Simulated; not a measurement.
# Bridging oxygens in 62SiO₂–36CaO–2P₂O₅ (mol %) glass

A 62SiO₂–36CaO–2P₂O₅ (mol %) glass at 2.67 g/cm³. 123 atoms were held at 4000 K as a melt, then quenched to 300 K at 25 K/ps, with the pair potential of Pedone and co-workers (2006), and the energy was minimised.

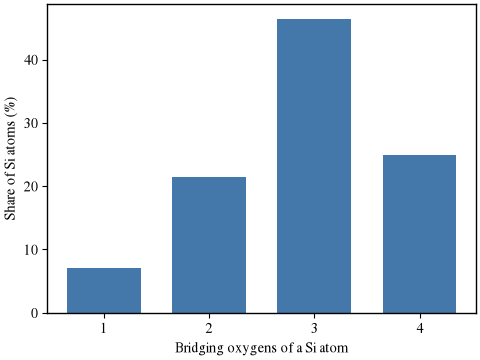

All 28 Si atoms have four oxygen neighbours. Bonds to Ca aren't counted here. An oxygen bridges where it is bound to two or more Si or P atoms: 43 of the 77 oxygens do, 34 hang on one such atom. On average a Si atom has 2.89 bridging oxygens. Neighbouring units (each a Si or P atom with its oxygens) share one corner each, never an edge.

Values given without a source come from calculations.

Measured cost: 20 s on 8 threads of Arm Neoverse V2, shared host (SCF and DOS, PBE, Ca16Si28P2O77, 123 atoms, k-mesh 1×1×1, cutoff 420 eV).
